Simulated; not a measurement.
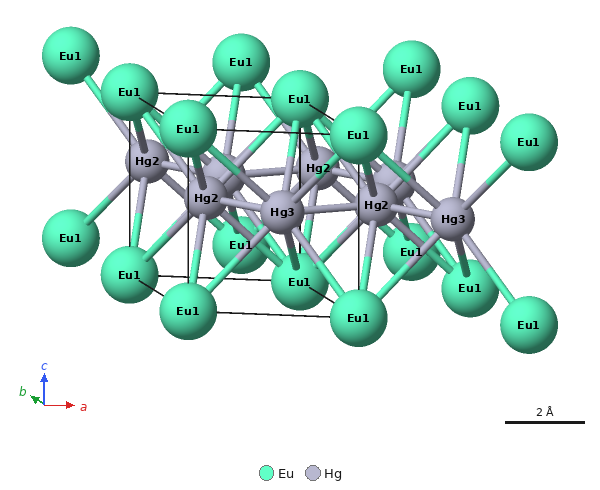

Fig. 1: The structure as given in the input (ball-and-stick view of the cell of the calculation, repeated 2 × 2 × 1, seen slightly off an axis; atoms are numbered from 1 in the order of the input). An atom can appear more than once, as a periodic image. Near neighbours in the periodic cell (some may lie outside the picture): Eu has 12 Hg at 3.48 Å; Hg has 6 Eu at 3.48 Å and 3 Hg at 2.54 Å.

Single-point calculation, with input and output: EuHg2

System: EuHg2 (P6/mmm, 3 atoms in the cell).
Method: DFT r2SCAN, scalar-relativistic, plane waves, PAW, spin-polarised.

The structure was built on a prototype by a generator; it need not be a known phase. Figures and captions count atoms from 1; the log counts them from 0 in places.

## Output
```
Eu: projections on atomic orbitals take those of the free atom [Kr 4d10] 4f7 5s2 5p6 5d0 6s2, of charge +0.00 (hamiltonian.pseudopotentials.projection_atoms); the dataset's partial waves leave at most 1.0e-3 of an orbital's norm unspanned inside its sphere
Engine: dft, x86_64-unknown-linux-gnu
Pseudopotentials: kind: paw
Pseudopotential: Eu, paw, valence charge 17, recommended cutoff 500 eV (meta_gga), Eu.paw
Pseudopotential: Hg, paw, valence charge 20, recommended cutoff 500 eV (meta_gga), Hg.paw
Functional definition: r2SCAN
  parameter k0 = 0.174
  parameter k1 = 0.065
  parameter a1 = 4.9479
  exchange = r2scan_x(k0 = k0, k1 = k1, a1 = a1)
  correlation = r2scan_c
Crystal: 3 atoms, lattice volume = 80.049 Å³
Basis set: ecut = 500 eV, 2009 PW (Γ), exchange–correlation on 144×144×144 points (64 copies of the dense FFT grid, shifted against one another)
Bands: 39, of which v1, the nominal top of the filled ones, is band 29 counted from 1 (28 counted from 0)
Symmetry: 24 space group operations
Space group: P6/mmm (ITA 191), of the structure as read, at distance tolerance 4.3e-5 Å
Magnetic group: BNS 191.233 (UNI 1463), of the structure as read, at distance tolerance 4.3e-5 Å
k-points: 21 of 144
Non-local potential: Eu, projectors of the file, l = 0: 3, l = 1: 2, l = 2: 2, l = 3: 3
Non-local potential: Hg, projectors of the file, l = 0: 3, l = 1: 2, l = 2: 2, l = 3: 1
PAW form: soft (Blöchl's): semilocal exchange-correlation on the pseudo side does not see the compensation charge
PAW frozen core: Eu, regenerated for the run's functional (the file was generated under x = pbe(κ = 0.804, μ = 0.2195149727645171), c = pbe(β = 0.06672455060314922))
PAW frozen core: Hg, regenerated for the run's functional (the file was generated under x = pbe(κ = 0.804, μ = 0.2195149727645171), c = pbe(β = 0.06672455060314922))
PAW one-centre angular grid: Eu, 2702 points (default); XC on 160 Gauss nodes
PAW one-centre angular grid: Hg, 590 points (default); XC on 160 Gauss nodes
Initial density: superposition of atomic densities (chi_scale 0.1, normalization cell)
Starting moments: Σ|m| = 7 μB on 1 of 3 sites
Initial wavefunctions: pseudopotential atomic-orbital guess
Functional: x = r2scan, c = r2scan; τ floored in thin density (d = 2e-4 eV/Å³)
SCF iter   1: F=-36432.099356 eV  HF=-36433.351548 eV  |F-HF|=1.25e0  |Δ(HF+E_count)|=         —  Δρ=2.33e-1 (↑2.33e-1 ↓1.72e-1)  dr2=6.04e0  dr2_τ=3.03e-1  dr2_m=2.98e1  M=7.931 μB ∫|m|=7.946 μB  β_m=1.00  ethr=3.10e-3  ⟨swp⟩=6.1  Hψ=6103  notcnv=0  defer=3
preconditioner: auto → Kerker (q_TF=auto, 2.578 Å⁻¹)  [metal: Δε(μ)=0.041 eV  Ē_g=10.515 eV  σ=0.100 eV  W_gap=0.22  n_scr=20 (ndim 8)  ℏωp=25.9 eV  f_vac=0.000  D(μ)=3.02/eV (n_scr^D=20)]
spin=Collinear: Kerker preconditioning applied to the charge; magnetization (m = ρ↑ − ρ↓) channel mixes plain (no charge-response kernel on spin).
SCF iter   2: F=-36434.681599 eV  HF=-36425.179190 eV  |F-HF|=9.50e0  |Δ(HF+E_count)|=    8.17e0  Δρ=5.06e-2 (↑5.06e-2 ↓2.37e-2)  dr2=1.84e0  dr2_τ=5.95e-2  dr2_m=8.51e-1  M=7.609 μB ∫|m|=7.638 μB  β_m=1.00  ethr=3.10e-3  ⟨swp⟩=3.0  Hψ=4019  notcnv=0  defer=104  κ⁻¹=1.0e0(r=1)
SCF iter   3: F=-36435.566169 eV  HF=-36428.096596 eV  |F-HF|=7.47e0  |Δ(HF+E_count)|=    2.92e0  Δρ=6.40e-3 (↑6.40e-3 ↓5.51e-3)  dr2=1.75e-1  dr2_τ=4.79e-3  dr2_m=2.05e-3  M=7.489 μB ∫|m|=7.501 μB  β_m=0.30  ethr=3.10e-3  ⟨swp⟩=3.6  Hψ=3235  notcnv=0  defer=92  κ⁻¹=6.6e-3(r=2)
SCF iter   4: F=-36435.967273 eV  HF=-36432.003786 eV  |F-HF|=3.96e0  |Δ(HF+E_count)|=    3.91e0  Δρ=6.02e-3 (↑6.02e-3 ↓4.88e-3)  dr2=1.26e-1  dr2_τ=5.34e-3  dr2_m=4.76e-3  M=7.492 μB ∫|m|=7.503 μB  β_m=1.00  ethr=3.06e-4  ⟨swp⟩=2.5  Hψ=3328  notcnv=0  defer=89  κ⁻¹=3.0e-3(r=3)
SCF iter   5: F=-36436.143049 eV  HF=-36434.344568 eV  |F-HF|=1.80e0  |Δ(HF+E_count)|=    2.34e0  Δρ=1.26e-2 (↑1.26e-2 ↓3.74e-3)  dr2=4.88e-2  dr2_τ=2.66e-3  dr2_m=4.05e-2  M=7.470 μB ∫|m|=7.474 μB  β_m=0.30  ethr=2.22e-4  ⟨swp⟩=2.9  Hψ=3287  notcnv=0  defer=90  κ⁻¹=1.2e-3(r=4)
SCF iter   6: F=-36436.289784 eV  HF=-36435.245453 eV  |F-HF|=1.04e0  |Δ(HF+E_count)|=   9.01e-1  Δρ=6.46e-3 (↑6.46e-3 ↓3.35e-3)  dr2=5.97e-3  dr2_τ=1.64e-3  dr2_m=1.70e-2  M=7.474 μB ∫|m|=7.477 μB  β_m=1.00  ethr=8.56e-5  ⟨swp⟩=2.4  Hψ=3213  notcnv=0  defer=90  κ⁻¹=8.0e-5(r=5)
SCF iter   7: F=-36436.349852 eV  HF=-36435.868371 eV  |F-HF|=4.81e-1  |Δ(HF+E_count)|=   6.23e-1  Δρ=3.41e-3 (↑3.41e-3 ↓1.19e-3)  dr2=4.88e-3  dr2_τ=1.30e-3  dr2_m=2.86e-3  M=7.483 μB ∫|m|=7.486 μB  β_m=1.00  ethr=1.05e-5  ⟨swp⟩=3.0  Hψ=3350  notcnv=0  defer=89  κ⁻¹=1.3e-6(r=6)
SCF iter   8: F=-36436.364733 eV  HF=-36436.155988 eV  |F-HF|=2.09e-1  |Δ(HF+E_count)|=   2.88e-1  Δρ=3.09e-3 (↑3.09e-3 ↓4.89e-4)  dr2=6.78e-3  dr2_τ=3.29e-4  dr2_m=1.98e-3  M=7.483 μB ∫|m|=7.487 μB  β_m=0.30  ethr=8.56e-6  ⟨swp⟩=2.3  Hψ=2836  notcnv=0  defer=88  κ⁻¹=8.7e-7(r=7)
SCF iter   9: F=-36436.374656 eV  HF=-36436.271610 eV  |F-HF|=1.03e-1  |Δ(HF+E_count)|=   1.16e-1  Δρ=2.54e-3 (↑2.54e-3 ↓8.48e-4)  dr2=7.18e-3  dr2_τ=1.46e-4  dr2_m=1.02e-3  M=7.493 μB ∫|m|=7.498 μB  β_m=1.00  ethr=8.56e-6  ⟨swp⟩=2.1  Hψ=2846  notcnv=0  defer=88  κ⁻¹=7.3e-7(r=8)
SCF iter  10: F=-36436.378391 eV  HF=-36436.334959 eV  |F-HF|=4.34e-2  |Δ(HF+E_count)|=   6.33e-2  Δρ=2.86e-3 (↑2.86e-3 ↓5.34e-4)  dr2=4.43e-3  dr2_τ=1.02e-4  dr2_m=2.06e-3  M=7.483 μB ∫|m|=7.487 μB  β_m=0.30  ethr=8.56e-6  ⟨swp⟩=2.5  Hψ=3014  notcnv=0  defer=89  κ⁻¹=3.0e-7(r=8)
SCF iter  11: F=-36436.386501 eV  HF=-36436.360485 eV  |F-HF|=2.60e-2  |Δ(HF+E_count)|=   2.55e-2  Δρ=1.13e-3 (↑1.13e-3 ↓5.86e-4)  dr2=1.58e-3  dr2_τ=5.49e-5  dr2_m=2.31e-4  M=7.490 μB ∫|m|=7.494 μB  β_m=1.00  ethr=7.78e-6  ⟨swp⟩=2.1  Hψ=3009  notcnv=0  defer=89  κ⁻¹=7.0e-8(r=8)
SCF iter  12: F=-36436.384750 eV  HF=-36436.377593 eV  |F-HF|=7.16e-3  |Δ(HF+E_count)|=   1.71e-2  Δρ=1.97e-3 (↑1.97e-3 ↓4.73e-4)  dr2=4.34e-3  dr2_τ=2.70e-5  dr2_m=5.10e-4  M=7.493 μB ∫|m|=7.497 μB  β_m=1.00  ethr=2.77e-6  ⟨swp⟩=2.0  Hψ=2486  notcnv=0  defer=89  κ⁻¹=1.0e-7(r=8)
SCF iter  13: F=-36436.389497 eV  HF=-36436.384310 eV  |F-HF|=5.19e-3  |Δ(HF+E_count)|=   6.72e-3  Δρ=2.97e-4 (↑2.48e-4 ↓2.97e-4)  dr2=8.22e-6  dr2_τ=1.65e-5  dr2_m=5.38e-5  M=7.489 μB ∫|m|=7.492 μB  β_m=0.30  ethr=2.77e-6  ⟨swp⟩=2.1  Hψ=2828  notcnv=0  defer=89  κ⁻¹=1.0e-6(r=8)
SCF iter  14: F=-36436.389635 eV  HF=-36436.387028 eV  |F-HF|=2.61e-3  |Δ(HF+E_count)|=   2.72e-3  Δρ=6.45e-4 (↑6.45e-4 ↓2.64e-4)  dr2=1.32e-4  dr2_τ=4.52e-6  dr2_m=1.45e-4  M=7.488 μB ∫|m|=7.492 μB  β_m=1.20  ethr=1.44e-8  ⟨swp⟩=3.0  Hψ=2877  notcnv=0  defer=88
Mixer restart at iter 14: flushing history
spin-set hold released at iteration 14 (site moments contracting): the magnetisation degrees of freedom join the quasi-Newton model from the next iteration; the mixer history was flushed
SCF iter  15: F=-36436.389878 eV  HF=-36436.389139 eV  |F-HF|=7.39e-4  |Δ(HF+E_count)|=   2.11e-3  Δρ=1.42e-4 (↑5.44e-5 ↓1.42e-4)  dr2=1.82e-5  dr2_τ=6.49e-6  dr2_m=4.04e-6  M=7.490 μB ∫|m|=7.494 μB  β_m=1.20  ethr=1.44e-8  ⟨swp⟩=3.1  Hψ=2846  notcnv=0  defer=88  κ⁻¹=1.0e0(r=1)
SCF iter  16: F=-36436.389903 eV  HF=-36436.389477 eV  |F-HF|=4.26e-4  |Δ(HF+E_count)|=   3.38e-4  Δρ=1.12e-4 (↑1.12e-4 ↓2.49e-5)  dr2=1.35e-5  dr2_τ=1.98e-7  dr2_m=1.72e-6  M=7.490 μB ∫|m|=7.494 μB  β_m=1.20  ethr=1.44e-8  ⟨swp⟩=2.0  Hψ=2387  notcnv=0  defer=88  κ⁻¹=4.6e-2(r=2)
SCF iter  17: F=-36436.389931 eV  HF=-36436.389854 eV  |F-HF|=7.73e-5  |Δ(HF+E_count)|=   3.76e-4  Δρ=3.59e-5 (↑3.59e-5 ↓2.11e-5)  dr2=2.87e-6  dr2_τ=4.60e-8  dr2_m=1.51e-7  M=7.490 μB ∫|m|=7.494 μB  β_m=1.20  ethr=1.44e-8  ⟨swp⟩=3.0  Hψ=2430  notcnv=0  defer=88  κ⁻¹=6.0e-3(r=3)
SCF iter  18: F=-36436.389937 eV  HF=-36436.389938 eV  |F-HF|=5.76e-7  |Δ(HF+E_count)|=   8.44e-5  Δρ=1.08e-5 (↑9.88e-6 ↓1.08e-5)  dr2=4.30e-7  dr2_τ=2.81e-9  dr2_m=1.37e-8  M=7.490 μB ∫|m|=7.494 μB  β_m=1.20  ethr=5.04e-9  ⟨swp⟩=3.0  Hψ=2580  notcnv=0  defer=88  κ⁻¹=4.2e-4(r=4)
SCF iter  19: F=-36436.389938 eV  HF=-36436.389935 eV  |F-HF|=2.15e-6  |Δ(HF+E_count)|=   2.65e-6  Δρ=1.93e-5 (↑1.93e-5 ↓6.58e-6)  dr2=2.89e-7  dr2_τ=3.07e-9  dr2_m=4.41e-8  M=7.490 μB ∫|m|=7.494 μB  β_m=1.20  ethr=7.55e-10  ⟨swp⟩=2.0  Hψ=2398  notcnv=0  defer=88  κ⁻¹=1.7e-4(r=5)
SCF iter  20: F=-36436.389938 eV  HF=-36436.389935 eV  |F-HF|=2.68e-6  |Δ(HF+E_count)|=   4.93e-7  Δρ=4.05e-6 (↑2.75e-6 ↓4.05e-6)  dr2=3.96e-8  dr2_τ=1.74e-9  dr2_m=4.71e-9  M=7.490 μB ∫|m|=7.494 μB  β_m=1.20  ethr=1.75e-10  ⟨swp⟩=10.6  Hψ=8336  notcnv=0  κ⁻¹=3.2e-5(r=6)
SCF iter  21: F=-36436.389938 eV  HF=-36436.389936 eV  |F-HF|=2.07e-6  |Δ(HF+E_count)|=   6.58e-7  Δρ=5.03e-6 (↑5.03e-6 ↓2.85e-6)  dr2=2.55e-8  dr2_τ=1.54e-9  dr2_m=8.77e-9  M=7.490 μB ∫|m|=7.494 μB  β_m=1.20  ethr=6.94e-11  ⟨swp⟩=4.2  Hψ=4560  notcnv=0  κ⁻¹=1.4e-5(r=7)
SCF iter  22: F=-36436.389938 eV  HF=-36436.389938 eV  |F-HF|=1.22e-7  |Δ(HF+E_count)|=   2.10e-6  Δρ=1.54e-6 (↑1.19e-6 ↓1.54e-6)  dr2=6.82e-9  dr2_τ=1.07e-10  dr2_m=6.77e-11  M=7.490 μB ∫|m|=7.494 μB  ethr=4.48e-11  ⟨swp⟩=5.7  Hψ=6173  notcnv=0
SCF 1 converged in 22 iterations: F = -36436.389938 eV  dr2 = 6.82e-9
  greatest PAW one-centre occupation: 1.001 electrons in one spin orbital (limit 2), on the Hg atom at site 2 (counted from 0), in its partial waves of l = 0
```

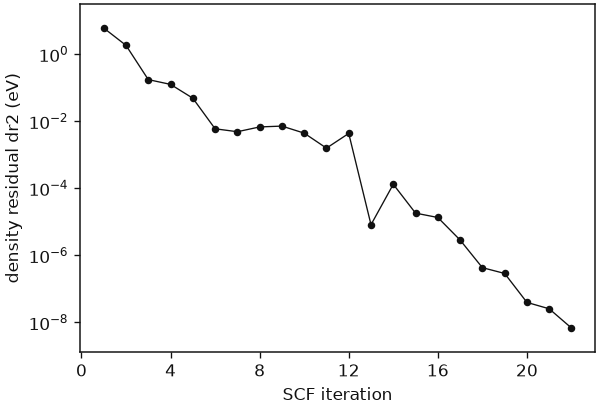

Fig. 2: Convergence of the self-consistent field: density residual dr2 against the SCF iteration. The residual falls unevenly and jumps up by a factor of two or more 2 times on the way down.

```
this state was not tested for a lower state beside it, because the mixer in use, unlike msr1, does not test its closes by its own steps (another_mixer; see scf.mixing.algorithm and scf.lower_state_search)
SCF converged after 22 iterations
Magnetization: 7.4900 μB (32.2450 up, 24.7550 down)
Absolute magnetization: 7.4969 μB (∫|ρ↑−ρ↓|, with the PAW one-centre terms)
Spin contamination: 0.0138 ħ² per cell (⟨S²⟩ above its minimum at these occupations)
Per-site moments (μB) at R_I (Å): [(6.9766480362258125, 1.4375487180889608), (0.017698645798123604, 1.048640906693965), (0.017698645798123677, 1.048640906693965)]
Free energy (F): -36436.389938 eV
Harris-Foulkes:  -36436.389938 eV  (|F-HF|=1.22e-7)
Internal energy: -36436.381100 eV  (E = F + TS)
E sigma→0 (E₀):  -36436.385519 eV
Entropy (-TS):   -0.008838 eV (-2.946 meV/atom)
Fermi energy:    14.162582 eV
--- Per-component energies (eV) ---
  E_band       = -853.624058
  E_kinetic    = 1564.498141
  E_local      = -7867.999010  (includes V_loc(G=0)·N_el)
  E_nonlocal   = 617.748986
  E_hartree    = 3364.571113
  E_xc         = -591.113651
  E_vxc        = -811.296477  (∫ρ·V_xc dr)
  E_paw        = -26348.977569  (= ΣΔE_a)
  E_vpaw       = -1139.739452  (= ΣTr[D̂ρ^β])
  E_aug_tail   = 0.000761  (compensation charges beyond the density's cutoff)
  E_vtau       = 54.020689  (kinetic-family band-sum trace: ∫τ·v_τ [+ j·A + Jᵃ·Aᵃ] dr)
  E_ewald      = -7175.092758
  E_core_change = -0.017112  (= ΣΔE_core)
  E_smearing   = -0.008838  (= −TS)
  E_closure    = -0.000000  (closes the sum)
  Σ components = -36436.389938   (vs F -36436.389938, Δ=0.00e0)
--- Forces (eV/Å), atoms counted from 1 ---
  atom   1  Eu    -0.00000000     0.00000000     0.00000000
  atom   2  Hg    -0.00000000    -0.00000000     0.00000000
  atom   3  Hg     0.00000000     0.00000000     0.00000000
  max |Σ_I F_I| component: 3.70e-17 eV/Å
--- Stress (GPa, compression-positive) ---
       17.719590       0.000000       0.000000
        0.000000      17.719590       0.000000
        0.000000       0.000000      -2.202743
  P = ⅓ Tr σ = 11.0788 GPa (110.788 kbar)
--- Band table (eV; the first three rows and the last of 42) ---
  k-point 0 ↑: bands = ["-104.1817", "-104.1516", "-52.1345", "-52.1345", "-51.9564", "-51.9047", "-51.8817", "-51.8817", "-28.8690", "-7.0427", "-7.0027", "-7.0027", "3.7147", "5.2605", "5.2605", "5.2998", "5.2998", "5.7022", "5.8693", "5.8693", "6.7886", "6.7886", "6.8242", "13.3502", "13.5592", "13.6319", "13.6319", "13.6522", "13.6522", "13.6690", "14.3597", "14.6934", "15.0479", "15.0479", "17.6082", "17.6082", "17.6446", "18.7859", "20.6463"]
  k-point 1 ↑: bands = ["-104.1817", "-104.1516", "-52.1345", "-52.1345", "-51.9564", "-51.9047", "-51.8817", "-51.8817", "-28.8686", "-7.0688", "-7.0016", "-7.0016", "3.8206", "5.2302", "5.2302", "5.3039", "5.3039", "5.8389", "5.8389", "6.0646", "6.8162", "6.8162", "6.8799", "11.5877", "13.5504", "13.6033", "13.6033", "13.6371", "13.6371", "13.6573", "13.6691", "15.6134", "15.6134", "16.1801", "17.2149", "17.2149", "17.9097", "19.5349", "19.5349"]
  k-point 2 ↑: bands = ["-104.1817", "-104.1516", "-52.1345", "-52.1345", "-51.9564", "-51.9047", "-51.8817", "-51.8817", "-28.8682", "-7.0946", "-7.0005", "-7.0005", "3.9172", "5.2026", "5.2026", "5.3057", "5.3057", "5.8102", "5.8102", "6.6155", "6.8422", "6.8422", "6.9369", "10.1160", "13.5410", "13.5701", "13.5701", "13.6273", "13.6427", "13.6427", "13.6693", "16.5612", "16.5612", "16.9155", "16.9155", "16.9607", "18.1634", "18.1634", "18.4964"]
  k-point 20 ↓: bands = ["-104.1560", "-104.1560", "-52.1549", "-52.0035", "-52.0035", "-51.9201", "-51.9201", "-51.8506", "-25.1326", "-4.3908", "-4.3905", "-4.3905", "3.9142", "4.6873", "4.6873", "4.9127", "5.9589", "5.9589", "6.6429", "6.6429", "7.2103", "8.2416", "9.2501", "9.2501", "13.0072", "14.4250", "14.4250", "18.8550", "19.1727", "19.7124", "19.7124", "19.8691", "19.9151", "19.9151", "20.0515", "20.2666", "20.3467", "20.3467", "21.0982"]
--- Löwdin populations: 3 sites ---
  site symbol       q [e]    m [muB]
     0     Eu     17.6834     7.3224
     1     Hg     19.2123    -0.0047
     2     Hg     19.2123    -0.0047
  spilling = 0.015647 (of n_electrons = 57.000000)
--- Occupation matrices: 1 shell (Löwdin-built; ε = 2.00e-2, provisional) ---
  Eu0 f_4F: site group D6h (6/mmm)
  Eu0 f_4F up     Tr n = 6.8883  λ = 0.977 0.977 0.981 0.987 0.988 0.988 0.990  [7× z3 0.14 E1u(0.29)]
  Eu0 f_4F dn     Tr n = 0.0157  λ = 0.001 0.001 0.002 0.003 0.003 0.003 0.003  [7× z3 0.14 E1u(0.29)]
  Tr n, λ and their labels are of the run-group-symmetrised matrices; stabiliser: 24 of 48 elements of G0×{1,Θ} (closed), max defect 2.7e-15 at τ = 4.2e-3
```

## File populations.tsv
```
# site	symbol	l	j	q_up	q_dn
# orbitals = lowdin
# n_electrons = 57.000000
# spilling = 0.015647
# projection_atom_Eu: [Kr 4d10] 4f7 5s2 5p6 5d0 6s2
0	Eu	0_5S	-	0.988938	0.990457
0	Eu	0_6S	-	0.463911	0.439863
0	Eu	1_5P	-	2.996124	2.992512
0	Eu	2_5D	-	1.165621	0.742032
0	Eu	3_4F	-	6.888297	0.015657
1	Hg	0_5S	-	0.988874	0.988327
1	Hg	0_6S	-	0.671010	0.677913
1	Hg	1_5P	-	2.997251	2.996253
1	Hg	2_5D	-	4.946667	4.946056
2	Hg	0_5S	-	0.988874	0.988327
2	Hg	0_6S	-	0.671010	0.677913
2	Hg	1_5P	-	2.997251	2.996253
2	Hg	2_5D	-	4.946667	4.946056
```

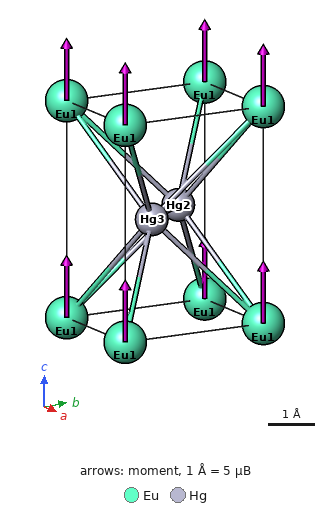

Fig. 3: Magnetic moments of the sites as pink arrows (ball-and-stick view of the cell of the calculation, seen slightly off an axis; atoms are numbered from 1 in the order of the input); small moments hardly show. The run is collinear, so the axis drawn is arbitrary. Site moments: Eu1 (6.98 μB). They are counted near the atoms and needn't add up to the moment of the cell.

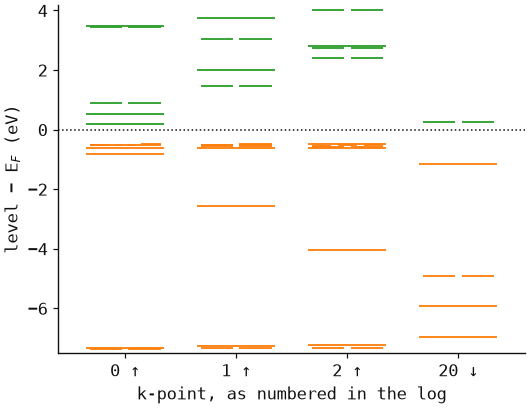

Fig. 4: Kohn–Sham levels near the Fermi level (dotted) at the few k-points that the log prints; levels within 0.02 eV of each other stand side by side. The system is metallic on the full mesh.

This output came from the following input.

## Input
```yaml
crystal:
  lattice:
    - [4.40314989, 0.0, 0.0]
    - [-2.20157494, 3.81323966, 0.0]
    - [0.0, 0.0, 4.76756366]
  atoms:
    - { symbol: Eu, position: [0.0, 0.0, 0.0], spin: 7.0 }
    - { symbol: Hg, position: [0.3333333333, 0.6666666667, 0.5] }
    - { symbol: Hg, position: [0.6666666667, 0.3333333333, 0.5] }
basis:
  ecutwfc: 500
kpoints:
  mp_grid: { grid: [6, 6, 4] }
hamiltonian:
  xc: r2scan
scf:
  occupations: { method: gaussian, width: 0.1 }
  lower_state_search: "off"
output:
  forces: true
  stress: true
  eigenvalues: true
  populations: true
  hubbard: { sites: [{ species: Eu, l: f }] }
magnetization:
  spin_polarized: true
```

Launched with:
```bash
dft run input.yaml --threads 8 --pin off --max-ram 14336MiB --backend cpu --events-out ev --progress --plain --runs-dir out
```

## Results in brief

| quantity | value |
| --- | --- |
| outcome | converged |
| space group (tolerance 0.01 Å) | P6/mmm (191) |
| electrons treated | 57 |
| free energy | −36436.3899 eV |
| Fermi energy | 14.163 eV |
| gap on the k-point mesh | none (metallic) |
| net moment of the cell | 7.49 μB |
| integrated absolute moment | 7.50 μB |
| pressure | 11.08 GPa |
| largest force (length of the vector) | under 0.001 eV/Å |
| hardware | 8 threads of Intel Xeon (Sapphire Rapids), 32 GiB of memory available, shared host |
| wall time | 5.5 s (CPU time 36 s) |
| peak memory | 0.8 GiB |

## Notes

The electronic state found may not be the lowest one. Warnings of the run: the state was not tested for a lower one. Spin–orbit coupling is left out, which matters for Hg.
